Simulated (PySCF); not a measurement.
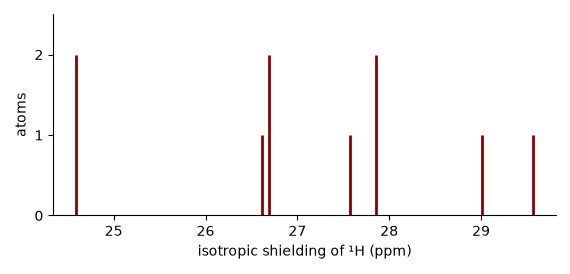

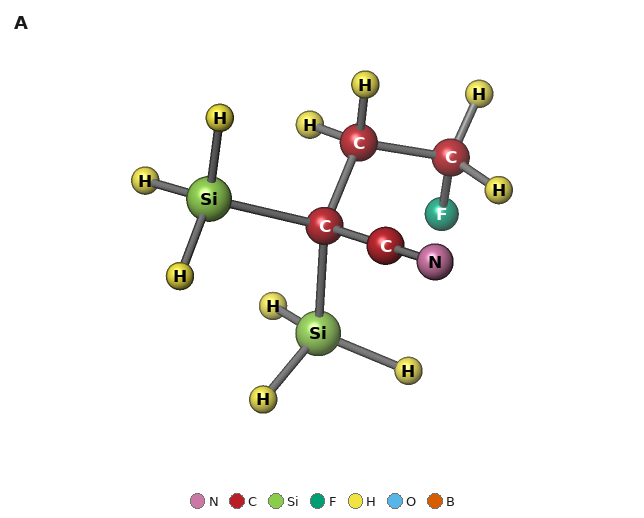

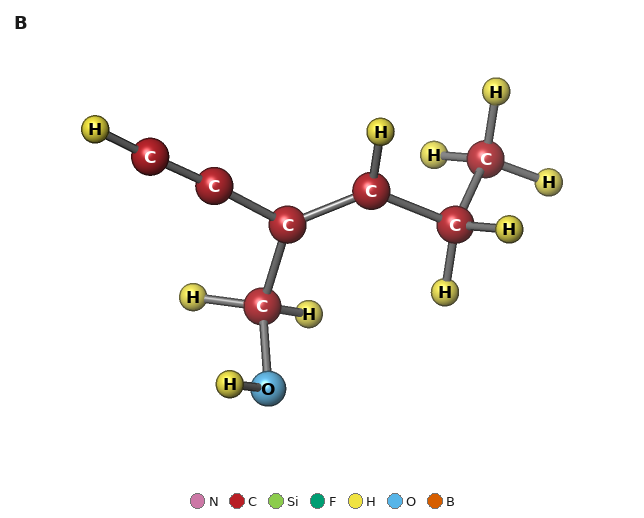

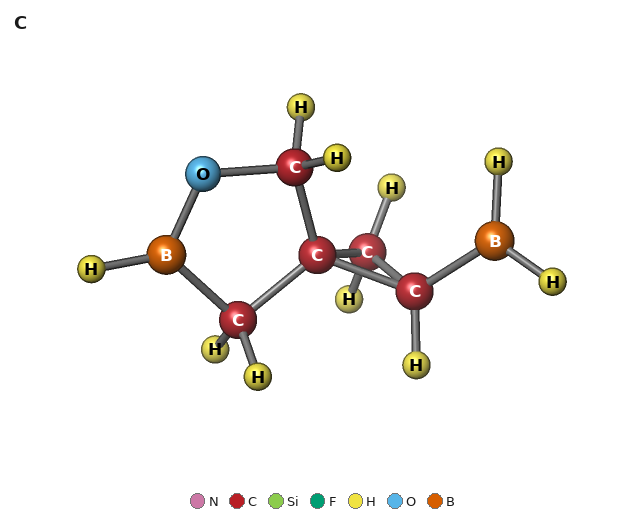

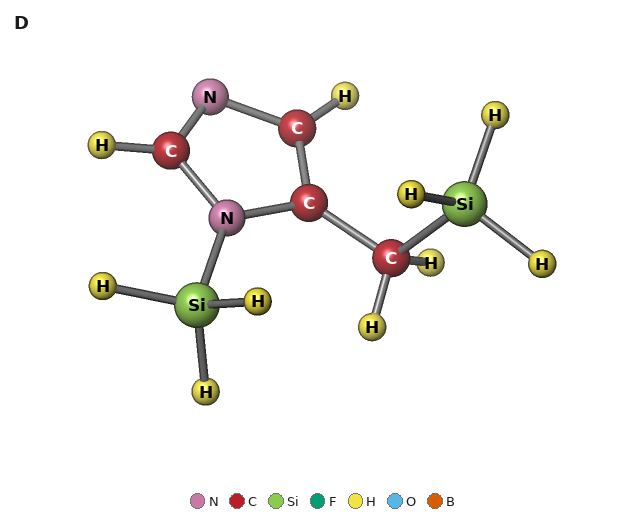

The sticks are computed shieldings of one of the molecules, for one fixed geometry (GFN2-xTB) with near-equal lines merged to their mean. Low shielding means a high chemical shift. Method: GIAO PBE0/pcSseg-1 NMR shielding, non-relativistic, gas phase (PySCF 2.14.0).

### Match the spectrum to a structure.

D, `[SiH3]Cc1cncn1[SiH3]`. Its 10 H atoms give lines at 24.59 (2 atoms), 26.62, 26.69 (2 atoms), 27.57, 27.86 (2 atoms), 29.01, 29.57 ppm.

The geometry is semi-empirical. Around B, Si such bond lengths and angles can be off by a tenth of an ångström or more and by several degrees, and values that hang on the shape move with them.

Timing: 4 timed runs behind this (PBE0/pcSseg-1 NMR shielding; inputs of 18 atoms) needed 20 to 58 s of wall time each, on one thread of Arm Neoverse N1 or Arm Neoverse V2. The hosts were shared with other jobs, which can slow a run.
